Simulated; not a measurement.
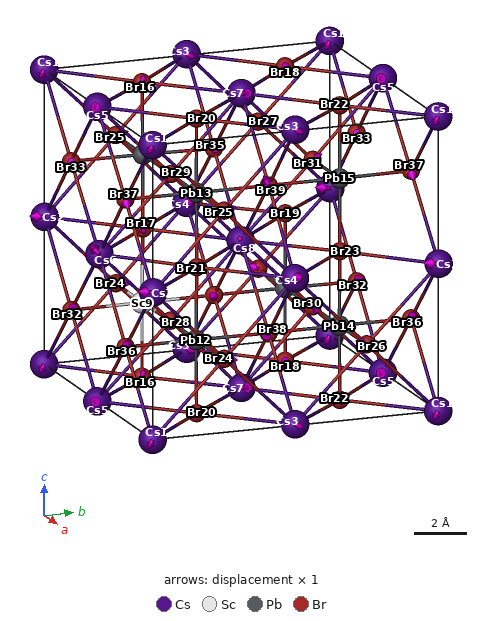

This is a relaxation of a defect cell of composition Cs₈ScPb₆Br₂₄. The starting structure is drawn; purple arrows show the displacements, at their true length.

Style: ball-and-stick. Shown: the cell of the calculation, slightly off an axis.

Computed with DFT, PBEsol, PAW, plane waves. Settings: plane-wave cutoff 420 eV; k-point mesh 1 × 1 × 1; mesh shifted by (0.25, 0.25, 0.25); collinear spin; atoms relaxed in a fixed cell; force threshold 0.03 eV/Å; at most 80 steps.

**What did the optimiser do to the structure, and how much energy did it gain?**

A Cs atom moves most: 0.74 Å roughly along [1 −3 1]. Largest moves by element: Cs 0.74 Å, Br 0.61 Å, Sc 0.09 Å, Pb 0.07 Å. The cell stays as it was. Some distances before and after: Br–Cs 4.202 → 5.344 Å, Br–Cs 4.186 → 5.304 Å, Br–Cs 4.153 → 5.214 Å, Br–Cs 4.146 → 5.138 Å. Bond angles that change, for instance: Pb–Br–Pb 179.3° → 156.1°, Pb–Br–Pb 179.5° → 157.0°, Cs–Br–Pb 90.2° → 112.1°. The energy falls by 2.050 eV per cell of the calculation in 19 geometry steps. The largest force component goes from 1.7 to 0.03 eV/Å. The forces were under the threshold at step 6 (counted from 0), but the run went on from there.

Run time: the PBEsol relaxation behind this (39 atoms in its input) needed 22 s on one NVIDIA GB200 GPU, with 8 threads of Arm Neoverse V2. Command: `dft run in.yaml --threads 8 --pin off --max-ram 118750MiB --runs-dir r --events-out ev --progress --plain --backend cuda --devices 0, --max-vram 170GiB`. The host was shared with other jobs. The program was a development build.
